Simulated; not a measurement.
```xyz
4
Lattice="3.2302 3.2302 0.0000 -3.5077 3.5077 0.0000 0.0000 0.0000 3.9634" Properties=species:S:1:pos:R:3 pbc="T T T"
La    0.0000    0.0000    0.0000
La   -0.1387    3.3689    0.0000
Mg   -1.7538    1.7538    1.9817
Mg    1.6151    1.6151    1.9817
```

Space group Cmmm; a generated structure, not necessarily the stable one; built by placing these elements on a known structure type; changed on purpose from its base cell (engineering shear strain xy -0.0700, equal normal strain along x and y -0.1500); computed pressure about 19 GPa in this cell; computed without spin polarisation.

Level of theory: DFT PBE, scalar-relativistic, plane waves, PAW.

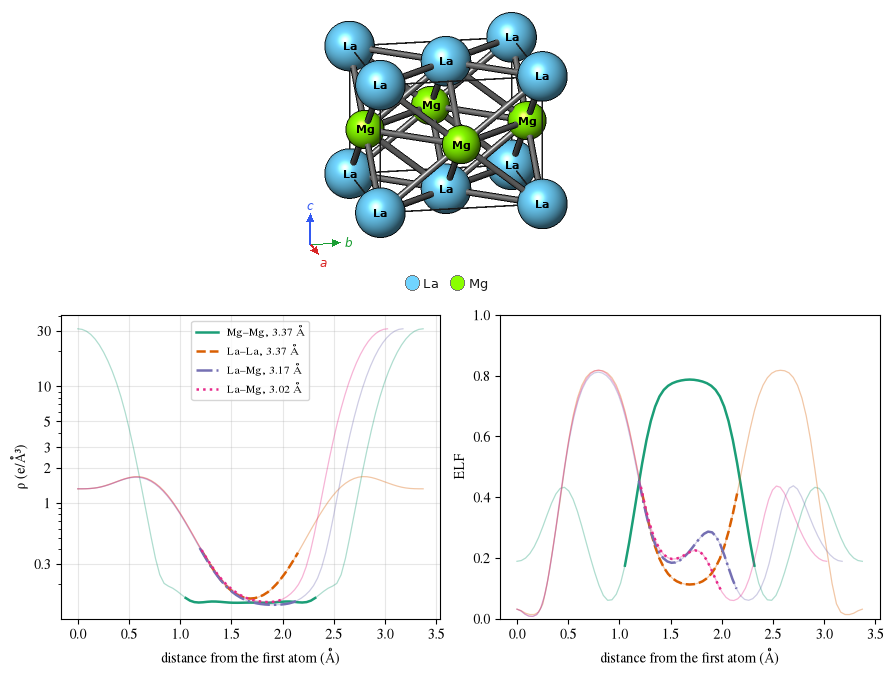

LaMg. Valence pseudo-density and ELF along straight lines between neighbouring atoms. Thin, pale parts lie inside the atomic spheres. The structure is drawn too.

The density is the valence pseudo-density of a PAW calculation; it isn't the true density close to the nuclei.

Q: Compare the contacts.

A: Mg–Mg (3.37 Å): the density is about 0.14 e/Å³ at the midpoint; the ELF peaks at about 0.80 between the atoms.
La–La (3.37 Å): ρ at the midpoint is about 0.15 e/Å³; the ELF is about 0.10 at the midpoint (no shared electron pair shows on this line).
La–Mg (3.17 Å): ρ is about 0.15 e/Å³ halfway, with its minimum of 0.13 e/Å³ about 1.9 Å from La; the ELF is about 0.20 at the midpoint: no shared electron pair shows on this line.
La–Mg (3.02 Å): ρ is about 0.18 e/Å³ halfway, with its minimum of 0.14 e/Å³ about 1.9 Å from La; the ELF is about 0.20 at the midpoint; no localised pair shows between them.

The PBE single point behind this (2 atoms in its input) took 7.2 s (wall time) on 2 threads of Intel Xeon Platinum 8259CL (Skylake/Cascade Lake), with a peak memory of 0.53 GiB. The command was `dft run input.yaml --threads 2 --pin off --max-ram 5120MiB --backend cpu --events-out ev --progress --plain --runs-dir out`. The host was shared, so the time is rough. The program was a development build.
